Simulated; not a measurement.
# Relaxation around Sb on the Si site in SiC

Sb on the Si site in SiC, a crystal with space group F4̄3m: charge state +1, in a supercell of 54 atoms. The atoms were relaxed with r²SCAN.

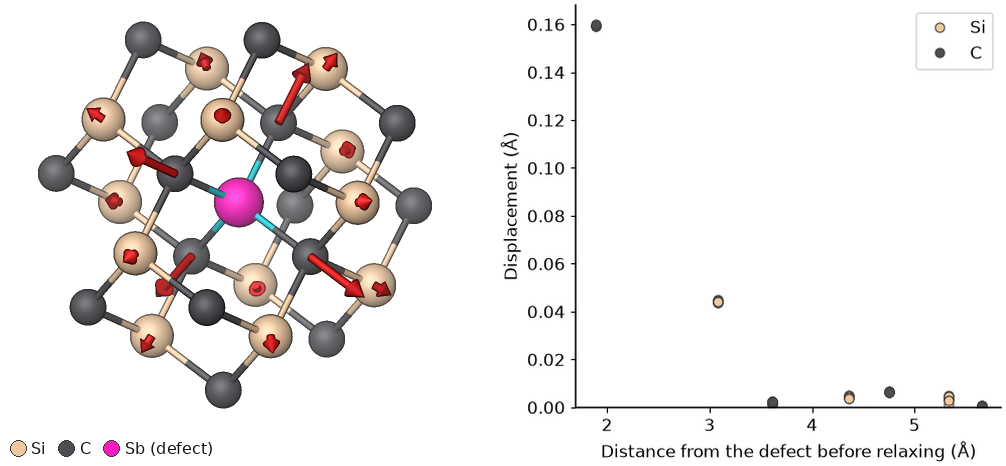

Left: the surroundings of the defect before relaxing, with arrows 9 times as long as the displacements. Right: how far each other atom moves.

The nearest neighbours of the Sb atom are four C. Their distance from it grows from 1.89 to 2.05 Å on average. The largest displacement of another atom is 0.16 Å; beyond 4.6 Å, half the shortest distance between a defect and its periodic image, no atom moves by more than 0.01 Å.

The run (relaxation of atoms, r2SCAN, Si26SbC27, 54 atoms, charge +1, k-mesh 2×2×2, cutoff 500 eV) took 2.6 min on 4 threads of Intel Xeon Platinum 8259CL at 2.50GHz (Skylake/Cascade Lake), shared host.
